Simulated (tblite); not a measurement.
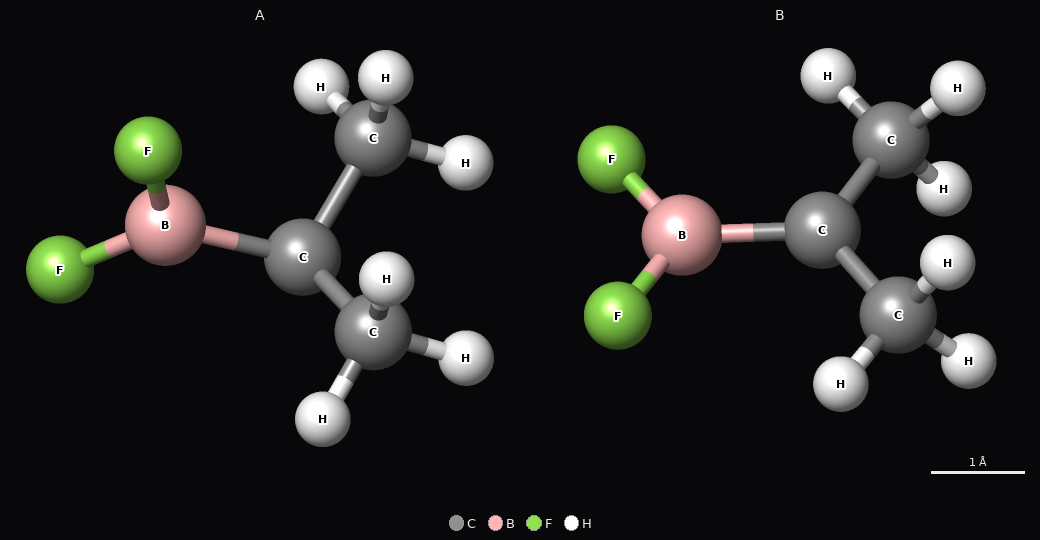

Two geometries of C3H6BF2 (multiplicity 2), drawn at one scale. One is the start of a relaxation, the other its converged end. A ball-and-stick model, seen at a tilt.

All numbers below come from GFN2-xTB geometry optimisation, gas phase in tblite 0.8.0. 

### Which geometry has the lower energy?

Structure B is the relaxed one. Over 97 geometry steps the energy falls by 35.7 kcal/mol. The largest move after the best rigid fit is that of an F atom, 1.94 Å. By element the largest moves are F 1.94 Å, H 0.66 Å, C 0.51 Å, B 0.14 Å. Some distances before and after: B–F 1.451 → 1.334 Å, B–F 1.430 → 1.334 Å, B–C 1.603 → 1.514 Å, C–C 1.543 → 1.487 Å. Among the angles between lasting bonds that change: C–C–B 110.9° → 121.7°, F–B–F 119.9° → 113.7°, C–C–C 111.4° → 116.5°.
